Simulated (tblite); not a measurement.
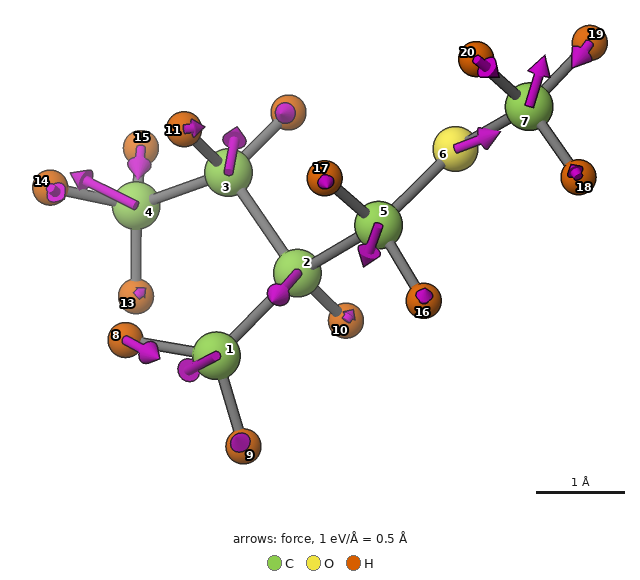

Starting geometry of C6H13O (multiplicity 2) with the computed forces as purple arrows. The picture is a ball-and-stick view, seen at a tilt.

Method: tblite 0.8.0, GFN2-xTB geometry optimisation, gas phase. 

Q: What follows when this structure is relaxed?

A: It isn't relaxed: the largest force vector, on a C atom, is 2.19 eV/Å. The final displacements have little in common with the starting forces (cosine between the two patterns 0.24). Over 103 geometry steps the energy falls by 73.3 kJ/mol. The largest move after the best rigid fit is that of an H atom, 1.25 Å. By element the largest moves are H 1.25 Å, C 0.25 Å, O 0.10 Å. Near-neighbour distances that change, for instance: C–H 1.117 → 1.073 Å, C–C 1.490 → 1.533 Å, C–H 1.132 → 1.098 Å, C–C 1.503 → 1.472 Å. Bond angles that change, for instance: C–C–H 109.2° → 120.3°, C–C–H 113.4° → 120.8°, C–C–H 115.0° → 109.1°. Among other motions, groups turn about C–C by about 55°.

Time and hardware: the GFN2-xTB geometry optimisation behind this (20 atoms in its input) needed 0.51 s of wall time on one thread of Arm Neoverse V2, with a peak memory of 0.18 GiB. The host was shared with other jobs.
